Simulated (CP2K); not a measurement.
# C4H7B (SMILES CBC#CC): GFN2-xTB

What is the energy difference between two shapes of C4H7B at GFN2-xTB? 

The calculation is run with CP2K 2026.2.

3 further runs of the same task are left out: 2 that didn't finish, 1 set aside as unsound or not needed.

**1. The molecule**

C4H7B has 12 atoms, charge 0, and is taken as a singlet. SMILES: `CBC#CC`. The shape is that of a GFN2-xTB optimisation.

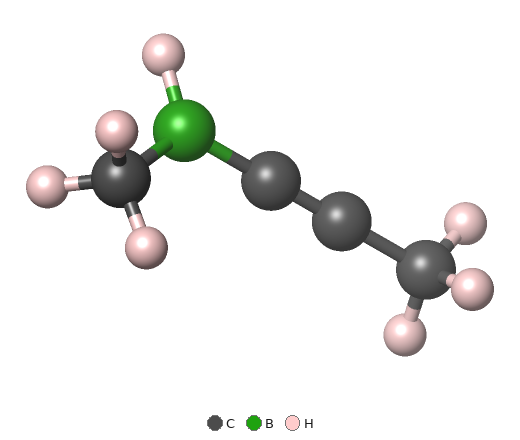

The structure, seen from a chosen angle (carbon dark grey, boron green, hydrogen pink).

**2. Energy and forces at GFN2-xTB**

The input, mol.inp:

```
&GLOBAL
 PROJECT_NAME mol
 RUN_TYPE ENERGY_FORCE
 PRINT_LEVEL MEDIUM
&END GLOBAL

&FORCE_EVAL
 METHOD QUICKSTEP
 &DFT
  CHARGE 0
  MULTIPLICITY 1
  &QS
   METHOD XTB
   EPS_DEFAULT 1.0E-10
   &XTB
    GFN_TYPE TBLITE
    &TBLITE
     METHOD GFN2
    &END TBLITE
    CHECK_ATOMIC_CHARGES F
   &END XTB
  &END QS
  &POISSON
   PERIODIC NONE
   POISSON_SOLVER ANALYTIC
  &END POISSON
  &SCF
   SCF_GUESS ATOMIC
   EPS_SCF 1.0E-07
   MAX_SCF 150
   ADDED_MOS 2
   &DIAGONALIZATION
    ALGORITHM STANDARD
   &END DIAGONALIZATION
   &MIXING
    METHOD DIRECT_P_MIXING
    ALPHA 0.4
   &END MIXING
   &SMEAR ON
    METHOD FERMI_DIRAC
    ELECTRONIC_TEMPERATURE [K] 300
   &END SMEAR
  &END SCF
  # extra output
  &PRINT
   &MOMENTS
    PERIODIC F
    REFERENCE COM
    MAX_MOMENT 1
   &END MOMENTS
   &MO ON
    ENERGIES T
    OCCUPATION_NUMBERS T
    NDIGITS 6
    &EACH
     QS_SCF 0
    &END EACH
    ADD_LAST NUMERIC
   &END MO
   &HIRSHFELD OFF
   &END HIRSHFELD
  &END PRINT
 &END DFT
 # atoms, cell and kinds
 &SUBSYS
  # box in angstrom
  &CELL
   ABC [angstrom] 17.4 14.3 17.2
   PERIODIC NONE
  &END CELL
  &COORD
   UNIT bohr
   C     -3.7282785     0.7335728     2.5794195
   B     -0.8429501     0.0102234     2.7545593
   C      0.7420010    -0.1888781     0.4185176
   C      1.9949839    -0.3786255    -1.4836996
   C      3.5012279    -0.5981739    -3.7494056
   H     -4.0994396     2.4431135     3.6675238
   H     -4.4083720     1.0432611     0.6666954
   H     -4.8885514    -0.7360105     3.4362402
   H      0.0798409    -0.3809121     4.7354080
   H      5.3815243    -1.3152305    -3.3060381
   H      2.5861469    -1.8812413    -5.0764091
   H      3.6818290     1.2489011    -4.6428303
  &END COORD
  &TOPOLOGY
   &CENTER_COORDINATES
   &END CENTER_COORDINATES
  &END TOPOLOGY
 &END SUBSYS
 # extra output
 &PRINT
  &FORCES ON
  &END FORCES
 &END PRINT
&END FORCE_EVAL
```

Command:

```sh
OMP_NUM_THREADS=1 cp2k.psmp -i mol.inp > mol.out 2>&1
```

What it wrote:

```text
CP2K| version string:                                       CP2K version 2026.2
[...]
 GLOBAL| Method name                                                        CP2K
[...]
 GLOBAL| Run type                                                   ENERGY_FORCE
[...]
                             - Atoms:                                         12
[...]
                             - Spherical basis functions:                     27
[...]
 Number of electrons:                                                         26
[...]
  *** SCF run converged in    16 steps ***
[...]
  Fermi energy:                                                -0.28301930099224
[...]
 TB_DIPOLE| Moment [Debye]          0.45050803      -0.04015279      -0.87962918
 TB_DIPOLE| Derivative [a.u.]       0.00000000       0.00000000       0.00000000
[...]
 ENERGY| Total FORCE_EVAL ( QS ) energy [hartree]            -13.294420261266851
 FORCES| Atomic forces [hartree/bohr]
 FORCES|   Atom     x               y               z               |f|
 FORCES|      1  2.23892851E-04  2.04843855E-04  2.30439677E-04   3.81039969E-04
 FORCES|      2 -1.76431950E-05  1.24104076E-04  2.33495036E-04   2.65015161E-04
 FORCES|      3 -1.17534536E-04 -4.06057932E-04 -2.20232996E-04   4.76654994E-04
 FORCES|      4  6.07662303E-05  1.86068404E-04  2.40203641E-04   3.09857669E-04
 FORCES|      5  1.45085700E-04 -1.92512436E-04  4.03666384E-05   2.44418419E-04
 FORCES|      6  1.05882981E-06 -7.66500282E-05 -5.45806022E-05   9.41030822E-05
 FORCES|      7 -1.43576921E-04  1.71987940E-05 -2.44580277E-04   2.84129623E-04
 FORCES|      8 -7.58509336E-05 -9.99967621E-05  2.13568028E-05   1.27313902E-04
 FORCES|      9  2.38079928E-05  2.89261000E-05 -7.01942496E-05   7.95661515E-05
 FORCES|     10 -5.08023960E-05  2.67565890E-05 -2.53609193E-07   5.74183142E-05
 FORCES|     11 -6.16336518E-05 -7.62460127E-05 -7.78559373E-05   1.25194682E-04
 FORCES|     12  1.24300299E-05  2.63565353E-04 -9.81641245E-05   2.81526901E-04
 FORCES| Sum    -1.18835334E-16 -1.02402895E-16 -4.48805489E-16
[...]
```

Run time: 0.22 s. Hardware: 1 thread of Arm Neoverse V2, shared host.

**3. The distorted shape, same level**

The input, calc.inp:

```
&FORCE_EVAL
 METHOD QUICKSTEP
 &DFT
  &QS
   METHOD XTB
   EPS_DEFAULT 1.0E-10
   &XTB
    GFN_TYPE TBLITE
    &TBLITE
     METHOD GFN2
    &END
    CHECK_ATOMIC_CHARGES F
   &END
  &END
  &POISSON
   PERIODIC NONE
   POISSON_SOLVER ANALYTIC
  &END
  &SCF
   SCF_GUESS ATOMIC
   EPS_SCF 1.0E-07
   MAX_SCF 150
   ADDED_MOS 2
   &DIAGONALIZATION
    ALGORITHM STANDARD
   &END
   &MIXING
    METHOD DIRECT_P_MIXING
    ALPHA 0.4
   &END
   &SMEAR ON
    METHOD FERMI_DIRAC
    ELECTRONIC_TEMPERATURE [K] 300
   &END
  &END
  &PRINT
   &MOMENTS
    PERIODIC F
    REFERENCE COM
    MAX_MOMENT 1
   &END
   &MO ON
    ENERGIES T
    OCCUPATION_NUMBERS T
    NDIGITS 6
    &EACH
     QS_SCF 0
    &END
    ADD_LAST NUMERIC
   &END
   &HIRSHFELD OFF
   &END
  &END
 &END
 &SUBSYS
  &CELL
   ABC 17.4 14.3 17.2
   PERIODIC NONE
  &END
  &COORD
   UNIT bohr
   C     -3.6837093     0.7826622     2.6411625
   B     -0.8204737     0.0659193     2.7718711
   C      0.7739921    -0.2149620     0.3921068
   C      2.0106875    -0.3751824    -1.4100758
   C      3.5193522    -0.6088433    -3.7807902
   H     -4.0817366     2.4469856     3.6333519
   H     -4.4918147     1.1063931     0.6548846
   H     -4.8228834    -0.7744381     3.4091132
   H      0.0215410    -0.3930063     4.7277830
   H      5.3276538    -1.2866144    -3.2645246
   H      2.4639251    -1.8461831    -5.0903118
   H      3.6921186     1.2286224    -4.6561397
  &END
  &TOPOLOGY
   &CENTER_COORDINATES
   &END
  &END
 &END
 &PRINT
  &FORCES ON
  &END
 &END
&END

&GLOBAL
 PROJECT calc
 RUN_TYPE ENERGY_FORCE
 PRINT_LEVEL MEDIUM
&END
```

Command:

```sh
OMP_NUM_THREADS=1 cp2k.psmp calc.inp > calc.out
```

What it wrote:

```text
CP2K| version string:                                       CP2K version 2026.2
[...]
 GLOBAL| Method name                                                        CP2K
[...]
 GLOBAL| Run type                                                   ENERGY_FORCE
[...]
                             - Atoms:                                         12
[...]
                             - Spherical basis functions:                     27
[...]
 Number of electrons:                                                         26
[...]
  *** SCF run converged in    16 steps ***
[...]
  Fermi energy:                                                -0.28183186396500
[...]
 TB_DIPOLE| Moment [Debye]          0.39864736       0.00414843      -0.58632275
 TB_DIPOLE| Derivative [a.u.]       0.00000000       0.00000000       0.00000000
[...]
 ENERGY| Total FORCE_EVAL ( QS ) energy [hartree]            -13.282456566427557
 FORCES| Atomic forces [hartree/bohr]
 FORCES|   Atom     x               y               z               |f|
 FORCES|      1 -1.50403488E-02 -2.01250986E-02 -4.57097496E-02   5.21594948E-02
 FORCES|      2  3.10066855E-03 -3.43820965E-03 -1.61434827E-02   1.67942688E-02
 FORCES|      3 -6.94199636E-02  1.12581919E-02  1.03253733E-01   1.24928827E-01
 FORCES|      4  7.38951788E-02 -9.00802982E-03 -1.16215693E-01   1.38013511E-01
 FORCES|      5 -3.70389396E-02  3.36637632E-03  1.69731062E-02   4.08815590E-02
 FORCES|      6 -6.50340080E-03  2.06925656E-02  1.88569528E-02   2.87412797E-02
 FORCES|      7  1.43998053E-02 -4.85968705E-03  2.35220498E-02   2.80046027E-02
 FORCES|      8  2.90946435E-03  6.34639333E-03  2.56831358E-03   7.43894655E-03
 FORCES|      9  6.60755441E-03 -1.04829776E-03  8.65264501E-03   1.09374114E-02
 FORCES|     10  1.72435727E-02 -1.08643369E-02 -1.30714090E-03   2.04226157E-02
 FORCES|     11  9.66390303E-03  2.49851257E-03  6.66806311E-03   1.20040265E-02
 FORCES|     12  1.82505578E-04  5.18162001E-03 -1.11879776E-03   5.30416842E-03
 FORCES| Sum    -2.06242358E-16 -7.63278329E-17 -2.61292724E-16
[...]
```

Wall time 0.24 s (1 thread of Arm Neoverse V2, shared host).

**4. Results**

Level: GFN2-xTB.

| quantity | value |
| --- | --- |
| first shape: total energy | -13.29442 Eh |
| first shape: dipole moment (from atomic charges alone) | 0.99 D |
| first shape: HOMO energy | -10.37 eV |
| first shape: LUMO energy | -6.81 eV |
| first shape: HOMO–LUMO gap | 3.56 eV |
| first shape: largest force on an atom | 0.025 eV/Å |
| distorted shape: total energy | -13.28246 Eh |
| distorted shape: dipole moment (from atomic charges alone) | 0.71 D |
| distorted shape: HOMO energy | -10.57 eV |
| distorted shape: LUMO energy | -6.77 eV |
| distorted shape: HOMO–LUMO gap | 3.80 eV |
| distorted shape: largest force on an atom | 7.097 eV/Å |
| energy change with the atoms displaced | 0.326 eV |

In words: With the atoms displaced the energy rises by 0.33 eV (31.4 kJ/mol). The dipole (first shape) comes from point charges on the atoms alone, without atomic dipoles, so it is partial. The dipole (distorted shape) comes from point charges on the atoms alone, without atomic dipoles, so it is partial.
